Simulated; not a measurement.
# GeBr3, relaxed

Wanted: the geometry at rest of GeBr3 (a borrowed structure type, volume estimated), relaxing cell and atoms at 20 GPa, and its electronic structure there.

Program: an electronic-structure code. Level of theory: DFT, PBE, no spin polarisation, plane waves, PAW. These are calculated values, not measurements.

## (1) The cell

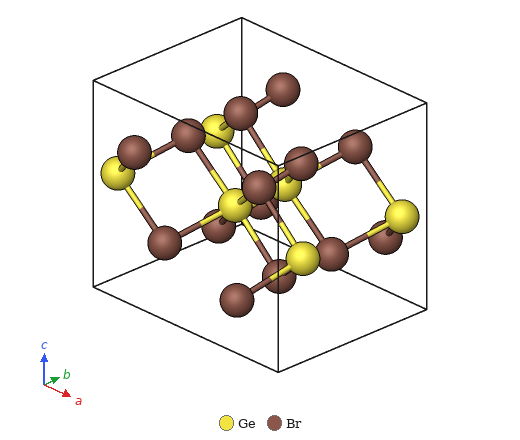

Viewed slightly off an axis; germanium yellow, bromine brown. The cell drawn here is the conventional one.

The structure is monoclinic, space group C2/m (No. 12). The conventional cell has a = 6.561 Å, b = 11.341 Å, c = 6.435 Å, α = 90.00°, β = 109.51°, γ = 90.00°. Ge (site symmetry 2) has 6 Br at 2.57 Å as nearest neighbours. Br (site symmetry 1) has 2 Ge at 2.57 Å as nearest neighbours. Br (site symmetry m) is surrounded by 2 Ge at 2.57 Å.

Structure file:

```
Ge Br
1.0
     3.28028    5.67067    0.00000
     3.28028   -5.67067    0.00000
     2.14907    0.00000   -6.06509
Ge Br
2 6
Cartesian
  4.3548 -3.7831 -3.0325
  4.3548 3.7831 -3.0325
  5.5122 -2.0020 -1.5800
  3.1974 -2.0020 -4.4851
  3.1974 2.0020 -4.4851
  5.5122 2.0020 -1.5800
  6.6944 0.0000 -4.5088
  2.0152 0.0000 -1.5562
```

The first density is read from a saved solution for the starting cell.

## (2) The relaxation

The input, input.yaml:

```yaml
crystal:
  lattice:
    - [3.280281, 5.670672, 0.0]
    - [3.280281, -5.670672, 0.0]
    - [2.149071, 0.0, -6.065089]
  atoms:
    - { symbol: Ge, position: [0.16643, 0.83357, 0.5] }
    - { symbol: Ge, position: [0.83357, 0.16643, 0.5] }
    - { symbol: Br, position: [0.57835, 0.93139, 0.2605] }
    - { symbol: Br, position: [0.06861, 0.42165, 0.7395] }
    - { symbol: Br, position: [0.42165, 0.06861, 0.7395] }
    - { symbol: Br, position: [0.93139, 0.57835, 0.2605] }
    - { symbol: Br, position: [0.77688, 0.77688, 0.74341] }
    - { symbol: Br, position: [0.22312, 0.22312, 0.25659] }
  symmetry: { tolerance: 0.0003 }
kpoints:
  mp_grid: { grid: [4, 4, 4], shift: [0, 0, 0] }
magnetization:
  spin_polarized: false
scf:
  occupations: { method: fermi_dirac }
  lower_state_search: "off"
hamiltonian:
  pseudopotentials: { kind: paw }
  xc: pbe
basis:
  ecutwfc: 420
  fft_grid_basis: typed
relax:
  max_steps: 60
  cell: { p_target: 20.0 }
output:
  forces: true
  stress: true
  eigenvalues: true
  bader: true
  populations: true
  elf: true
  write_potential: true
  volumetric_format: npy
  dos:
    e_range: [-12, 8]
    de: 0.05
    projected: { site_lists: { Br: [Br], Ge: [Ge] } }
checkpoint:
  read: saved_state
```

Launch:

```
dft run input.yaml --threads 2 --pin off --max-ram 3584MiB --backend cpu --events-out ev --progress --plain --runs-dir out
```

What it wrote (excerpt; [...] marks lines left out):

```text
Warning: checkpoint.read: basis.xc_grid differs: saved 1, current 2 (points along each axis for each point of the dense box; where the key is left out runs that use forces, runs that use the stress, dielectric runs by a finite field, finite-displacement phonons, runs of [...]
Warning: RAYON_NUM_THREADS=2 ignored (pool sized by the plan → 2); use --threads N
[...]
Pseudopotentials: kind: paw
Pseudopotential: Ge, paw, valence charge 14, recommended cutoff 420 eV (normal), Ge.paw
Pseudopotential: Br, paw, valence charge 7, recommended cutoff 420 eV (normal), Br.paw
Functional definition: PBE
[...]
Crystal: 8 atoms, lattice volume = 225.638 Å³
Basis set: ecut = 420 eV, 4383 PW (Γ), exchange–correlation on 90×90×90 points (8 copies of the dense FFT grid, shifted against one another)
Bands: 43, of which v1, the nominal top of the filled ones, is band 35 counted from 1 (34 counted from 0)
Symmetry: 4 space group operations
Space group: C2/m (ITA 12), of the structure as read, at distance tolerance 1.8e-3 Å
k-points: 24 of 64
[...]
SCF iter   1: F=—  HF=-25292.269735 eV  |F-HF|=—  |Δ(HF+E_count)|=         —  Δρ=3.09e-4  dr2=2.75e-4  ethr=1.28e-6  ⟨swp⟩=3.0  Hψ=7604  notcnv=0
[...]
relax step   1: F+E_penalty+E_count = -25292.27048911 eV  Δ(F+E_penalty+E_count) = +0.000e0 eV  max|allowed force component| = 7.246e-1 eV/Å  Δτ_max = 0.0000 Å  P = +4.547 GPa  Ω = 225.638 Å³  (7 SCF iters, dr2 threshold 1.00e-7 eV, accepted)
[...]
relax step   4: F+E_penalty+E_count = -25289.27814616 eV  Δ(F+E_penalty+E_count) = +5.544e-1 eV  max|allowed force component| = 2.090e-1 eV/Å  Δτ_max = 0.2000 Å  P = +20.418 GPa  Ω = 161.756 Å³  energy of the carried Pulay correction = +7.284e-3 eV  (7 SCF iters, dr2 threshold 8.00e-7 eV, accepted)
[...]
relax step   5: F+E_penalty+E_count = -25289.45597128 eV  Δ(F+E_penalty+E_count) = -1.778e-1 eV  max|allowed force component| = 6.405e-2 eV/Å  Δτ_max = 0.0526 Å  P = +19.862 GPa  Ω = 163.024 Å³  energy of the carried Pulay correction = +7.116e-3 eV  (6 SCF iters, dr2 threshold 8.00e-7 eV, accepted)
[...]
```

## (3) The output, continued: semilocal partner

The log, continued:

```text
iter 1 solved again at ethr=5.50e-7 eV; its pass at ethr=3.10e-3 eV (dr2=3.85e-4 eV) is discarded
SCF iter   1: F=—  HF=-25289.423430 eV  |F-HF|=—  |Δ(HF+E_count)|=         —  Δρ=4.95e-4  dr2=3.82e-4  ethr=5.50e-7  ⟨swp⟩=3.0  Hψ=5392  notcnv=0
preconditioner: auto → Kerker (q_TF=auto, 2.370 Å⁻¹)  [metal: Δε(μ)=0.080 eV  Ē_g=10.891 eV  σ=0.100 eV  W_gap=0.20  n_scr=38 (ndim 8)  ℏωp=20.6 eV  f_vac=0.000  D(μ)=2.20/eV (n_scr^D=12)]
SCF iter   2: F=—  HF=-25289.423352 eV  |F-HF|=—  |Δ(HF+E_count)|=   7.79e-5  Δρ=2.87e-4  dr2=1.55e-4  ethr=5.46e-7  ⟨swp⟩=1.0  Hψ=1032  notcnv=0
SCF iter   3: F=—  HF=-25289.423242 eV  |F-HF|=—  |Δ(HF+E_count)|=   1.10e-4  Δρ=5.61e-5  dr2=6.43e-6  ethr=2.21e-7  ⟨swp⟩=2.1  Hψ=1496  notcnv=0
SCF iter   4: F=—  HF=-25289.423242 eV  |F-HF|=—  |Δ(HF+E_count)|=   6.05e-8  Δρ=2.86e-5  dr2=2.21e-6  ethr=9.18e-9  ⟨swp⟩=2.0  Hψ=1827  notcnv=0
SCF iter   5: F=—  HF=-25289.423241 eV  |F-HF|=—  |Δ(HF+E_count)|=   3.99e-7  Δρ=9.51e-6  dr2=4.23e-7  ethr=3.16e-9  ⟨swp⟩=2.0  Hψ=1780  notcnv=0
SCF iter   6: F=-25289.423241 eV  HF=-25289.423241 eV  |F-HF|=2.84e-10  |Δ(HF+E_count)|=   1.24e-8  Δρ=3.98e-6  dr2=3.94e-8  ethr=3.66e-10  ⟨swp⟩=11.6  Hψ=8009  notcnv=0
SCF 6 converged in 6 iterations: F = -25289.423241 eV  dr2 = 3.94e-8
relax step   6: F+E_penalty+E_count = -25289.42324140 eV  Δ(F+E_penalty+E_count) = +3.273e-2 eV  max|allowed force component| = 1.111e-2 eV/Å  Δτ_max = 0.0162 Å  P = +20.013 GPa  Ω = 162.748 Å³  energy of the carried Pulay correction = +7.152e-3 eV  (6 SCF iters, dr2 threshold 2.56e-7 eV, accepted)
Crystal: 8 atoms, lattice volume = 162.751 Å³
Basis set: ecut = 420 eV, 3179 PW (Γ), exchange–correlation on 90×90×90 points (8 copies of the dense FFT grid, shifted against one another)
iter 1 solved again at ethr=4.75e-8 eV; its pass at ethr=3.10e-3 eV (dr2=3.32e-5 eV) is discarded
SCF iter   1: F=—  HF=-25289.423754 eV  |F-HF|=—  |Δ(HF+E_count)|=         —  Δρ=1.62e-4  dr2=3.03e-5  ethr=4.75e-8  ⟨swp⟩=3.0  Hψ=5224  notcnv=0
preconditioner: auto → Kerker (q_TF=auto, 2.370 Å⁻¹)  [metal: Δε(μ)=0.078 eV  Ē_g=10.890 eV  σ=0.100 eV  W_gap=0.19  n_scr=38 (ndim 8)  ℏωp=20.6 eV  f_vac=0.001  D(μ)=2.19/eV (n_scr^D=12)]
SCF iter   2: F=—  HF=-25289.423756 eV  |F-HF|=—  |Δ(HF+E_count)|=   2.85e-6  Δρ=8.36e-5  dr2=8.79e-6  ethr=4.33e-8  ⟨swp⟩=1.1  Hψ=1068  notcnv=0
SCF iter   3: F=—  HF=-25289.423675 eV  |F-HF|=—  |Δ(HF+E_count)|=   8.17e-5  Δρ=1.20e-5  dr2=3.23e-7  ethr=1.26e-8  ⟨swp⟩=2.0  Hψ=1856  notcnv=0
SCF iter   4: F=—  HF=-25289.423675 eV  |F-HF|=—  |Δ(HF+E_count)|=   3.36e-8  Δρ=4.35e-6  dr2=6.35e-8  ethr=4.61e-10  ⟨swp⟩=2.0  Hψ=1849  notcnv=0
SCF iter   5: F=—  HF=-25289.423675 eV  |F-HF|=—  |Δ(HF+E_count)|=   1.43e-8  Δρ=2.06e-6  dr2=1.55e-8  ethr=1.93e-11  ⟨swp⟩=10.7  Hψ=7944  notcnv=0
SCF iter   6: F=-25289.423675 eV  HF=-25289.423675 eV  |F-HF|=2.84e-10  |Δ(HF+E_count)|=  9.90e-10  Δρ=9.17e-7  dr2=2.08e-9  ethr=1.93e-11  ⟨swp⟩=8.9  Hψ=6583  notcnv=0
SCF 7 converged in 6 iterations: F = -25289.423675 eV  dr2 = 2.08e-9
relax step   7: F+E_penalty+E_count = -25289.42367476 eV  Δ(F+E_penalty+E_count) = -4.334e-4 eV  max|allowed force component| = 1.222e-2 eV/Å  Δτ_max = 0.0021 Å  P = +19.997 GPa  Ω = 162.751 Å³  energy of the carried Pulay correction = +7.152e-3 eV  (6 SCF iters, dr2 threshold 1.35e-8 eV, accepted)
Crystal: 8 atoms, lattice volume = 162.750 Å³
iter 1 solved again at ethr=3.83e-8 eV; its pass at ethr=3.10e-3 eV (dr2=2.68e-5 eV) is discarded
SCF iter   1: F=—  HF=-25289.423584 eV  |F-HF|=—  |Δ(HF+E_count)|=         —  Δρ=1.49e-4  dr2=2.80e-5  ethr=3.83e-8  ⟨swp⟩=3.0  Hψ=5171  notcnv=0
SCF iter   2: F=—  HF=-25289.423583 eV  |F-HF|=—  |Δ(HF+E_count)|=   6.11e-7  Δρ=7.58e-5  dr2=8.51e-6  ethr=3.83e-8  ⟨swp⟩=1.2  Hψ=1173  notcnv=0
SCF iter   3: F=—  HF=-25289.423506 eV  |F-HF|=—  |Δ(HF+E_count)|=   7.65e-5  Δρ=1.14e-5  dr2=3.88e-7  ethr=1.22e-8  ⟨swp⟩=2.0  Hψ=1866  notcnv=0
SCF iter   4: F=—  HF=-25289.423506 eV  |F-HF|=—  |Δ(HF+E_count)|=   3.32e-8  Δρ=3.80e-6  dr2=6.24e-8  ethr=5.55e-10  ⟨swp⟩=2.4  Hψ=1653  notcnv=0
SCF iter   5: F=—  HF=-25289.423506 eV  |F-HF|=—  |Δ(HF+E_count)|=  7.24e-10  Δρ=2.13e-6  dr2=8.52e-9  ethr=1.33e-11  ⟨swp⟩=8.2  Hψ=7523  notcnv=0
SCF iter   6: F=-25289.423506 eV  HF=-25289.423506 eV  |F-HF|=3.02e-10  |Δ(HF+E_count)|=   4.56e-9  Δρ=8.84e-7  dr2=1.50e-9  ethr=1.22e-11  ⟨swp⟩=8.9  Hψ=6743  notcnv=0
SCF 8 converged in 6 iterations: F = -25289.423506 eV  dr2 = 1.50e-9
relax step   8: F+E_penalty+E_count = -25289.42350642 eV  Δ(F+E_penalty+E_count) = +1.683e-4 eV  max|allowed force component| = 1.606e-3 eV/Å  Δτ_max = 0.0018 Å  P = +20.000 GPa  Ω = 162.750 Å³  energy of the carried Pulay correction = +7.152e-3 eV  (6 SCF iters, dr2 threshold 9.33e-9 eV, accepted)
Basis set: ecut = 420 eV, 3175 PW (Γ), exchange–correlation on 80×80×80 points (8 copies of the dense FFT grid, shifted against one another)
Initial wavefunctions: pseudopotential atomic-orbital guess (no wavefunctions were taken with the density)
iter 1 solved again at ethr=7.04e-7 eV; its pass at ethr=3.10e-3 eV (dr2=4.93e-4 eV) is discarded
SCF iter   1: F=—  HF=-25289.416185 eV  |F-HF|=—  |Δ(HF+E_count)|=         —  Δρ=1.75e-4  dr2=7.70e-6  ethr=7.04e-7  ⟨swp⟩=4.4  Hψ=8326  notcnv=0
preconditioner: auto → Kerker (q_TF=auto, 2.370 Å⁻¹)  [metal: Δε(μ)=0.078 eV  Ē_g=10.890 eV  σ=0.100 eV  W_gap=0.19  n_scr=38 (ndim 8)  ℏωp=20.6 eV  f_vac=0.000  D(μ)=2.19/eV (n_scr^D=12)]
SCF iter   2: F=—  HF=-25289.416193 eV  |F-HF|=—  |Δ(HF+E_count)|=   7.85e-6  Δρ=1.23e-4  dr2=7.87e-6  ethr=1.10e-8  ⟨swp⟩=2.2  Hψ=1874  notcnv=0
SCF iter   3: F=—  HF=-25289.416204 eV  |F-HF|=—  |Δ(HF+E_count)|=   1.08e-5  Δρ=4.27e-5  dr2=9.73e-7  ethr=1.10e-8  ⟨swp⟩=2.2  Hψ=1599  notcnv=0
SCF iter   4: F=—  HF=-25289.416204 eV  |F-HF|=—  |Δ(HF+E_count)|=   3.04e-7  Δρ=6.17e-6  dr2=3.95e-8  ethr=1.39e-9  ⟨swp⟩=2.1  Hψ=1844  notcnv=0
SCF iter   5: F=—  HF=-25289.416204 eV  |F-HF|=—  |Δ(HF+E_count)|=   1.99e-8  Δρ=8.26e-7  dr2=5.27e-10  ethr=5.65e-11  ⟨swp⟩=2.2  Hψ=1868  notcnv=0
SCF iter   6: F=-25289.416204 eV  HF=-25289.416204 eV  |F-HF|=7.28e-12  |Δ(HF+E_count)|=  5.09e-11  Δρ=1.45e-7  dr2=5.09e-11  ethr=1.00e-12  ⟨swp⟩=9.3  Hψ=6341  notcnv=0
SCF 9 converged in 6 iterations: F = -25289.416204 eV  dr2 = 5.09e-11
relax step   9: F+E_penalty+E_count = -25289.41620405 eV  Δ(F+E_penalty+E_count) = +7.302e-3 eV  max|allowed force component| = 1.944e-3 eV/Å  Δτ_max = 0.0000 Å  P = +19.990 GPa  Ω = 162.750 Å³  stress off target by 2.32e-2 GPa  SCF on the basis re-selected at this cell (its energy is not comparable with the rows above)  (6 SCF iters)
basis re-selected at this cell: Δ(F+E_penalty+E_count) = +7.302e-3 eV, ΔP = -0.009 GPa vs the last step (what re-selecting the basis moved, of the pressure what is left beyond the Pulay correction that the steps carried, after the strain that the cell walked since its last selection, with what the two solves' SCF thresholds leave and, on support functions, any second-order correction that the steps lacked; it is no measure of the basis error at this ecutwfc). The dense FFT grid was sized anew with the basis: this SCF ran on 40×40×40 points, the steps before it on 45×45×45, so part of this shift can come from that change (see relax.cell in the input reference). This SCF's stress stands 2.32e-2 GPa from its target on what of the cell is left free (relax.cell.stress_tol is 5.00e-2 GPa) and its largest allowed force component is 1.94e-3 eV/Å (relax.f_tol is 1.00e-2 eV/Å): within both
SCF converged after 6 iterations
Free energy (F): -25289.416204 eV
Harris-Foulkes:  -25289.416204 eV  (|F-HF|=7.28e-12)
Internal energy: -25289.343307 eV  (E = F + TS)
E sigma→0 (E₀):  -25289.379756 eV
Entropy (-TS):   -0.072897 eV (-9.112 meV/atom)
Fermi energy:    8.953588 eV
--- Per-component energies (eV) ---
  E_band       = -234.822594
  E_kinetic    = 1041.807237
  E_local      = -6392.846892  (includes V_loc(G=0)·N_el)
  E_nonlocal   = 1260.224459
  E_hartree    = 2650.967016
  E_xc         = -1744.409640
  E_vxc        = -759.509860  (∫ρ·V_xc dr)
  E_paw        = -17516.045402  (= ΣΔE_a)
  E_vpaw       = -686.432535  (= ΣTr[D̂ρ^β])
  E_aug_tail   = 0.000607  (compensation charges beyond the density's cutoff)
  E_ewald      = -4589.040691
  E_smearing   = -0.072897  (= −TS)
  E_closure    = 0.000000  (closes the sum)
  Σ components = -25289.416204   (vs F -25289.416204, Δ=0.00e0)
--- Forces (eV/Å), atoms counted from 1 ---
  atom   1  Ge     0.00000000     0.00048183     0.00000000
  atom   2  Ge    -0.00000000    -0.00048183    -0.00000000
  atom   3  Br    -0.00049495    -0.00074178     0.00032562
  atom   4  Br     0.00049495    -0.00074178    -0.00032562
  atom   5  Br     0.00049495     0.00074178    -0.00032562
  atom   6  Br    -0.00049495     0.00074178     0.00032562
  atom   7  Br    -0.00194425    -0.00000000    -0.00134522
  atom   8  Br     0.00194425     0.00000000     0.00134522
  max |Σ_I F_I| component: 2.17e-19 eV/Å
--- Stress (GPa, compression-positive) ---
       19.977071       0.000000       0.002023
        0.000000      20.000290      -0.000000
        0.002023      -0.000000      19.993867
  P = ⅓ Tr σ = 19.9904 GPa (199.904 kbar)
--- Band table (eV; the first three rows and the last of 24) ---
  k-point 0: bands = ["-16.3977", "-16.3971", "-16.3878", "-16.3852", "-16.3596", "-16.3555", "-16.3547", "-16.3515", "-16.3501", "-16.3462", "-8.7587", "-6.8545", "-6.5181", "-6.4998", "-6.4554", "-6.4252", "-0.8462", "-0.6732", "2.1807", "2.5014", "3.1116", "3.1777", "3.3849", "3.4533", "4.2066", "4.9378", "5.5554", "5.9931", "6.0820", "7.0148", "7.1847", "7.5702", "7.6066", "7.6728", "8.5457", "9.0683", "11.8218", "12.0769", "12.4824", "12.9442", "13.2380", "14.6341", "15.7698"]
  k-point 1: bands = ["-16.3976", "-16.3971", "-16.3878", "-16.3852", "-16.3595", "-16.3555", "-16.3547", "-16.3514", "-16.3501", "-16.3462", "-8.5540", "-7.2388", "-6.5115", "-6.5045", "-6.4636", "-6.4184", "-0.6758", "-0.3322", "2.3113", "2.4384", "2.8488", "3.2243", "3.4003", "3.7437", "4.0746", "5.2054", "5.3361", "5.8147", "6.1057", "6.3633", "7.0729", "7.1512", "7.5856", "7.5993", "9.0679", "9.4527", "12.0222", "12.2214", "12.3536", "13.0747", "13.1408", "14.4904", "15.5988"]
  k-point 2: bands = ["-16.3976", "-16.3972", "-16.3878", "-16.3852", "-16.3594", "-16.3555", "-16.3547", "-16.3514", "-16.3501", "-16.3462", "-8.0685", "-7.8847", "-6.5075", "-6.5066", "-6.4701", "-6.4135", "-0.6724", "0.2263", "2.1207", "2.8048", "2.8484", "3.1465", "3.3844", "3.8021", "4.4007", "4.4037", "5.4672", "5.6354", "5.7381", "6.2043", "7.1150", "7.1677", "7.5325", "7.5553", "9.1391", "9.8286", "11.8124", "12.1611", "12.7049", "13.1334", "13.4355", "14.5091", "15.3101"]
  k-point 23: bands = ["-16.4044", "-16.4017", "-16.3834", "-16.3784", "-16.3613", "-16.3592", "-16.3578", "-16.3476", "-16.3457", "-16.3455", "-7.3919", "-7.2407", "-7.1916", "-7.1375", "-6.6853", "-6.6800", "-0.3697", "0.0391", "2.1737", "3.1831", "3.1889", "3.7714", "4.1332", "4.4822", "4.8808", "4.9301", "4.9317", "5.7248", "5.8514", "6.1744", "6.1940", "6.5964", "6.8965", "6.9227", "8.6620", "8.8128", "11.8391", "12.0899", "13.2554", "13.7684", "13.7988", "13.8436", "15.0751"]
--- Relaxed structure (8 steps of the walk, 8 accepted, 1 SCFs on fresh bases) ---
  F+E_penalty+E_count = -25289.41620405 eV   max|allowed force component| = 1.944e-3 eV/Å   (the final SCF, on the basis selected at the relaxed cell)
  cell:  # Å, volume = 162.7496 Å³
    - [2.9424074118895387, 5.0684443006047815, -0.004731431606429292]
    - [2.9424074118895387, -5.0684443006047815, -0.004731431606429292]
    - [1.9364618436247598, 9.981698193880933e-33, -5.4595934615861195]
  atoms:
    - { symbol: Ge, position: [0.16918260860276546, 0.8308173913972345, 0.5] }
    - { symbol: Ge, position: [0.8308173913972345, 0.16918260860276546, 0.5] }
    - { symbol: Br, position: [0.5943139091408911, 0.909283783907038, 0.2237814187168823] }
    - { symbol: Br, position: [0.09071621609296177, 0.4056860908591087, 0.7762185812831179] }
    - { symbol: Br, position: [0.4056860908591087, 0.09071621609296177, 0.7762185812831179] }
    - { symbol: Br, position: [0.909283783907038, 0.5943139091408911, 0.2237814187168823] }
    - { symbol: Br, position: [0.722829107569003, 0.722829107569003, 0.7699412423342074] }
    - { symbol: Br, position: [0.2771708924309969, 0.2771708924309969, 0.23005875766579273] }
--- Löwdin populations: 8 sites ---
  site symbol       q [e]
     0     Ge     13.7463
     1     Ge     13.7463
     2     Br      7.0137
     3     Br      7.0137
     4     Br      7.0137
     5     Br      7.0137
     6     Br      7.0205
     7     Br      7.0205
  spilling = 0.005883 (of n_electrons = 70.000000)
--- Bader charges: 8 sites ---
  site symbol  charge [e]  shift [e]
     0     Ge      1.1145     0.0024
     1     Ge      1.1145     0.0024
     2     Br     -0.3705     0.0008
     3     Br     -0.3705     0.0008
     4     Br     -0.3705     0.0008
     5     Br     -0.3705     0.0008
     6     Br     -0.3734     0.0008
     7     Br     -0.3734     0.0008
  estimated error of the sums over rays = 1.8e-4 e
```

Run time: 95 s. Hardware: 2 threads of Arm Neoverse V2, shared host; peak memory 0.58 GiB.

Relaxation path:

```csv
step,energy from step 1 (eV/cell),largest force component (eV/Å),pressure (GPa),volume (Å³)
1,0.0000,0.7246,4.55,225.64
2,0.7502,0.8533,9.91,195.18
3,2.4379,0.6687,19.01,168.02
4,2.9923,0.2090,20.42,161.76
5,2.8145,0.0640,19.86,163.02
6,2.8472,0.0111,20.01,162.75
7,2.8468,0.0122,20.00,162.75
8,2.8470,0.0016,20.00,162.75
9,2.8543,0.0019,19.99,162.75
```

Step 1 is the start. Step 9 repeats the geometry before on a plane-wave basis chosen anew for that cell, so the energy can jump there without any move; the table keeps such jumps.

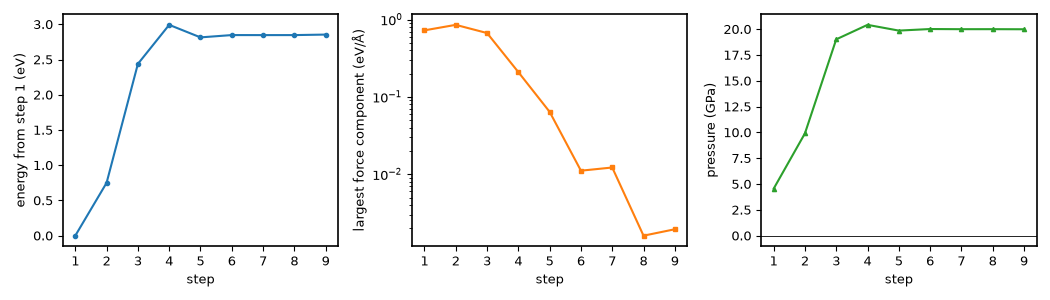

Energy, largest force and pressure along the relaxation.

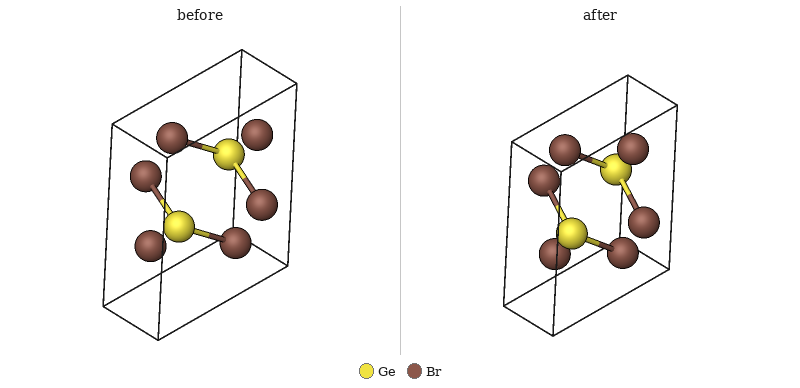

Before and after, at one scale. Each atom of the cell is drawn once.

| input's cell | before | after | change |
| --- | --- | --- | --- |
| a (Å) | 6.551 | 5.861 | -10.5 % |
| b (Å) | 6.551 | 5.861 | -10.5 % |
| c (Å) | 6.435 | 5.793 | -10.0 % |
| α (°) | 80.37 | 80.29 | -0.08° |
| β (°) | 80.37 | 80.29 | -0.08° |
| γ (°) | 119.90 | 119.73 | -0.18° |
| volume (Å³/atom) | 28.20 | 20.34 | -27.9 % |

The largest move, 0.30 Å, apart from the change of the cell, is shared by several atoms, Br8 among them.

With a target pressure of 20 GPa the walk minimises the enthalpy, not the energy.

## (4) Density of states

Counts of states in windows (eV from the Fermi level; tetrahedra), total and projected:

```csv
from,to,total,Br p,Ge s,Ge p
-4.5,-4.0,2.79,2.32,0.04,0.33
-4.0,-3.5,2.64,2.31,0.03,0.22
-3.5,-3.0,3.21,2.94,0.03,0.14
-3.0,-2.5,3.53,3.28,0.03,0.13
-2.5,-2.0,3.26,3.09,0.02,0.07
-2.0,-1.5,3.25,3.11,0.02,0.05
-1.5,-1.0,1.56,1.47,0.04,0.02
-1.0,-0.5,0.74,0.47,0.22,0.02
-0.5,0.0,1.06,0.66,0.33,0.03
0.0,0.5,1.41,0.87,0.45,0.04
0.5,1.0,0.70,0.44,0.22,0.01
1.0,1.5,0.00,0.00,0.00,0.00
1.5,2.0,0.00,0.00,0.00,0.00
2.0,2.5,0.00,0.00,0.00,0.00
2.5,3.0,0.39,0.09,0.00,0.21
```

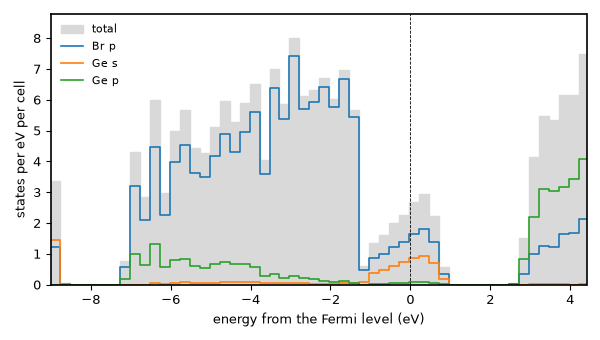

Total and projected density of states, in bins of 0.25 eV.

(Part 1 of 2 ends here.)
